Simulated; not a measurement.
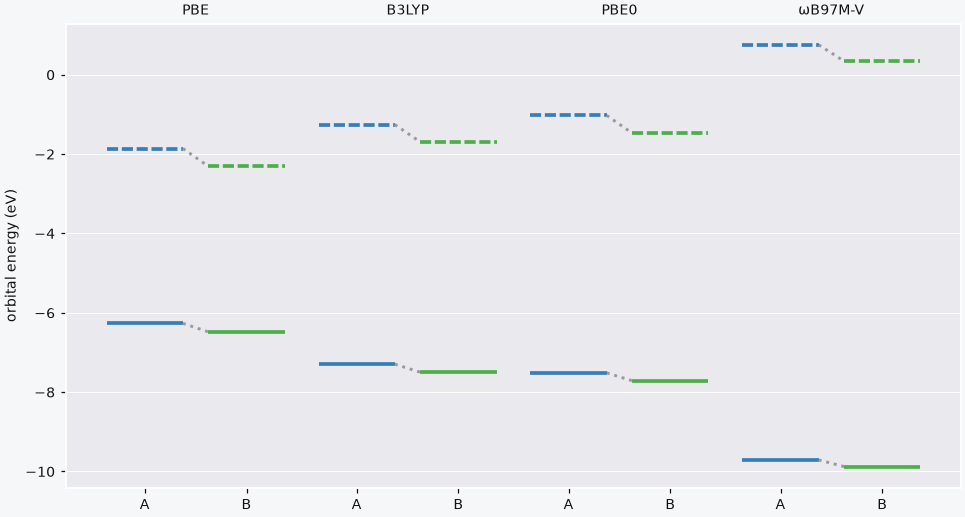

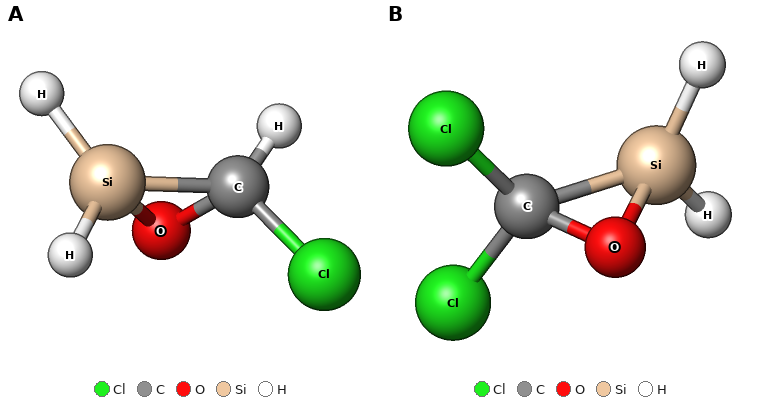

One change: A, CH₃ClOSi (SMILES Cl[C@H]1O[SiH2]1), becomes B, CH₂Cl₂OSi (SMILES ClC1(Cl)O[SiH2]1). H on C is replaced by Cl. HOMO (solid) and LUMO (dashed) computed in def2-TZVPP at PBE0-D4/def2-TZVP geometries, both minima by their frequencies, gas phase. Empty levels above zero depend strongly on the basis.

Q: What does the change do to HOMO and LUMO?

A: PBE: the HOMO falls by 0.21 eV, the LUMO falls by 0.45 eV, and the separation goes from 4.41 to 4.17 eV. B3LYP: the HOMO falls by 0.20 eV, the LUMO falls by 0.44 eV, and the separation goes from 6.04 to 5.80 eV. PBE0: the HOMO falls by 0.20 eV, the LUMO falls by 0.45 eV, and the separation goes from 6.49 to 6.24 eV. ωB97M-V: the HOMO falls by 0.17 eV, the LUMO falls by 0.41 eV, and the separation goes from 10.46 to 10.22 eV.

Q: Do the functionals agree on the effect?

A: They agree on the direction for both levels; the HOMO shift lies between −0.21 and −0.17 eV and the LUMO shift between −0.45 and −0.41 eV, while the separations themselves differ by up to 6.1 eV between functionals.
